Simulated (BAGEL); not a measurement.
**SF4 (sulfur tetrafluoride): RI-MP2/6-311+G(d,p) (density fitting with qzvpp-jkfit)**

Aim: the energy change on altering one bond length of SF4 (sulfur tetrafluoride) at RI-MP2/6-311+G** (density fitting with qzvpp-jkfit), from 2 runs. 

Program for the calculation: BAGEL 1.2.2.

8 further runs of the same task are left out: 8 set aside as unsound or not needed.

**1. The system as given**

SF4: 5 atoms, total charge 0, spin state singlet. As SMILES, `FS(F)(F)F`. Geometry: relaxed at PBE0-D4/def2-TZVP.

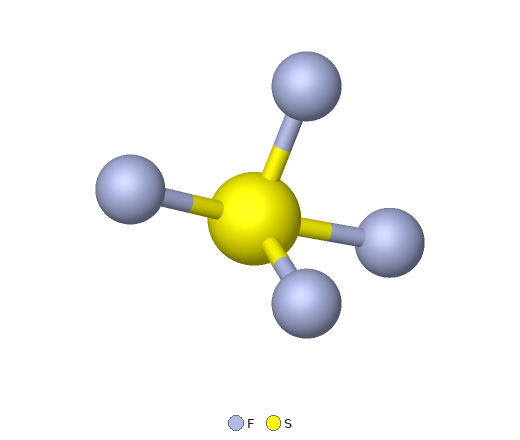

Viewed from a chosen angle; fluorine light blue, sulfur yellow.

**2. A single-point energy at RI-MP2/6-311+G(d,p) (density fitting with qzvpp-jkfit)**

input.json

```json
{ "bagel": [

{
  "title": "molecule",
  "basis": "6-311+gss.json",
  "df_basis": "qzvpp-jkfit",
  "angstrom": "true",
  "geometry": [
    { "atom": "F", "xyz": [      -0.561200,      -0.228000,       1.172800 ] },
    { "atom": "S", "xyz": [       0.064000,      -0.357400,      -0.243000 ] },
    { "atom": "F", "xyz": [       1.536700,      -0.462000,       0.491400 ] },
    { "atom": "F", "xyz": [      -1.440100,      -0.077300,      -0.858200 ] },
    { "atom": "F", "xyz": [       0.400600,       1.124600,      -0.563100 ] }
  ]
},

{ "title": "hf" },

{ "title": "mp2", "ncore": 9 }

]}
```

The basis set 6-311+G** is read from a file made from the Basis Set Exchange's data (not shown).

Launch:

```console
$ BAGEL_NUM_THREADS=1 BAGEL input.json > input.out
```

Output:

```text
* using 1 threads per process

  ===============================================================
  ===============================================================

  *** Geometry ***

  { "atom" : "F", "xyz" : [     -1.060514,     -0.430858,      2.216271 ] },
  { "atom" : "S", "xyz" : [      0.120942,     -0.675388,     -0.459203 ] },
  { "atom" : "F", "xyz" : [      2.903942,     -0.873053,      0.928611 ] },
  { "atom" : "F", "xyz" : [     -2.721395,     -0.146076,     -1.621763 ] },
  { "atom" : "F", "xyz" : [      0.757024,      2.125186,     -1.064105 ] },

  Number of auxiliary basis functions:      436

  Since a DF basis is specified, we compute 2- and 3-index integrals:
    o Being stored without compression. Storage requirement is 0.049 GB

  Number of basis functions:      118
  Number of electrons      :       52

    * METHOD: MOLECULE                             0.23

  *** RHF ***

  === Nuclear Repulsion ===
   298.7190389404

      * DIIS with orbital gradients will be used.

  === RHF iteration (6-311+gss.json) ===
      0       -794.69073703          0.03403897           0.11
      1       -794.98700440          0.02628203           0.11
      2       -795.25830623          0.00175513           0.11
      3       -795.26233977          0.00070714           0.10
      4       -795.26289902          0.00026803           0.10
      5       -795.26301671          0.00007861           0.10
      6       -795.26302707          0.00002155           0.10
      7       -795.26302759          0.00000378           0.10
      8       -795.26302760          0.00000172           0.10
      9       -795.26302760          0.00000070           0.11
     10       -795.26302760          0.00000025           0.12
     11       -795.26302760          0.00000010           0.11
     12       -795.26302760          0.00000003           0.11
     13       -795.26302760          0.00000001           0.10
    * SCF iteration converged.

    * Permanent dipole moment:
           (   -0.065280,     0.363899,     0.247299) a.u.

    * METHOD: HF                                   1.69

  *** RHF ***

  === Nuclear Repulsion ===
   298.7190389404

      * DIIS with orbital gradients will be used.

  === RHF iteration (6-311+gss.json) ===
      0       -795.26302760          0.00000000           0.11
    * SCF iteration converged.

    * Permanent dipole moment:
           (   -0.065280,     0.363899,     0.247299) a.u.

  === DF-MP2 calculation ===

    * freezing 9 orbitals
    * 3-index integral transformation done
    * assembly done

      MP2 correlation energy:   -0.9926719139      0.09

      MP2 total energy:       -796.2556995166

    * METHOD: MP2                                  0.33

  ===============================================================
```

It took 2.5 s on 1 thread of Intel Xeon Platinum 8488C (Sapphire Rapids), shared host; peak memory 0.14 GiB.

**3. The distorted shape**

calc.json

```json
{ "bagel" : [

{
  "title" : "molecule",
  "basis" : "6-311+gss.json",
  "df_basis" : "qzvpp-jkfit",
  "angstrom" : true,
  "geometry" : [
    { "atom" : "F", "xyz" : [      -0.611700,      -0.450345,       1.220825 ] },
    { "atom" : "S", "xyz" : [       0.013500,      -0.579745,      -0.194975 ] },
    { "atom" : "F", "xyz" : [       1.486200,      -0.684345,       0.539425 ] },
    { "atom" : "F", "xyz" : [      -1.490600,      -0.299645,      -0.810175 ] },
    { "atom" : "F", "xyz" : [       0.400600,       1.124600,      -0.563100 ] }
  ]
},

{
  "title" : "hf"
},

{
  "title" : "mp2",
  "ncore" : 9
}

]}
```

The basis set 6-311+G** is read from a file made from the Basis Set Exchange's data (not shown).

Launch:

```console
$ BAGEL_NUM_THREADS=1 BAGEL calc.json > calc.out
```

Output:

```text
* using 1 threads per process

  ===============================================================
  ===============================================================

  *** Geometry ***

  { "atom" : "F", "xyz" : [     -1.155945,     -0.851029,      2.307025 ] },
  { "atom" : "S", "xyz" : [      0.025511,     -1.095559,     -0.368449 ] },
  { "atom" : "F", "xyz" : [      2.808511,     -1.293225,      1.019366 ] },
  { "atom" : "F", "xyz" : [     -2.816826,     -0.566247,     -1.531009 ] },
  { "atom" : "F", "xyz" : [      0.757024,      2.125186,     -1.064105 ] },

  Number of auxiliary basis functions:      436

  Since a DF basis is specified, we compute 2- and 3-index integrals:
    o Being stored without compression. Storage requirement is 0.049 GB

  Number of basis functions:      118
  Number of electrons      :       52

    * METHOD: MOLECULE                             0.25

  *** RHF ***

  === Nuclear Repulsion ===
   288.4104272327

      * DIIS with orbital gradients will be used.

  === RHF iteration (6-311+gss.json) ===
      0       -794.58941489          0.03573485           0.15
      1       -794.85677513          0.03020251           0.11
      2       -795.22515878          0.00215043           0.12
      3       -795.23065710          0.00127444           0.11
      4       -795.23226982          0.00037921           0.11
      5       -795.23262038          0.00013486           0.11
      6       -795.23266025          0.00004596           0.11
      7       -795.23266343          0.00001843           0.11
      8       -795.23266371          0.00000832           0.12
      9       -795.23266381          0.00000332           0.12
     10       -795.23266383          0.00000177           0.13
     11       -795.23266383          0.00000062           0.12
     12       -795.23266383          0.00000028           0.10
     13       -795.23266383          0.00000015           0.11
     14       -795.23266383          0.00000005           0.10
     15       -795.23266383          0.00000003           0.11
     16       -795.23266383          0.00000001           0.11
     17       -795.23266383          0.00000001           0.11
    * SCF iteration converged.

    * Permanent dipole moment:
           (    0.038987,     0.745538,     0.126101) a.u.

    * METHOD: HF                                   2.30

  *** RHF ***

  === Nuclear Repulsion ===
   288.4104272327

      * DIIS with orbital gradients will be used.

  === RHF iteration (6-311+gss.json) ===
      0       -795.23266383          0.00000000           0.11
    * SCF iteration converged.

    * Permanent dipole moment:
           (    0.038987,     0.745538,     0.126101) a.u.

  === DF-MP2 calculation ===

    * freezing 9 orbitals
    * 3-index integral transformation done
    * assembly done

      MP2 correlation energy:   -1.0096270189      0.10

      MP2 total energy:       -796.2422908493

    * METHOD: MP2                                  0.35

  ===============================================================
```

Run time: 3.3 s. Hardware: 1 thread of Intel Xeon Platinum 8488C (Sapphire Rapids), shared host; peak memory 0.14 GiB.

**4. What came out**

Level: RI-MP2/6-311+G** (density fitting with qzvpp-jkfit), 9 core orbitals frozen.

| quantity | value |
| --- | --- |
| first shape: total energy | -796.25570 Eh |
| first shape: correlation energy (9 core orbitals frozen) | -992.7 mEh |
| distorted shape: total energy | -796.24229 Eh |
| distorted shape: correlation energy (9 core orbitals frozen) | -1009.6 mEh |
| energy change with the S2–F5 bond stretched from 1.553 to 1.786 Å | 0.365 eV |

**Reading.** With the S2–F5 bond stretched from 1.553 to 1.786 Å the energy rises by 0.36 eV (8.4 kcal/mol). The first shape isn't relaxed at this level, so the change isn't measured from a minimum.
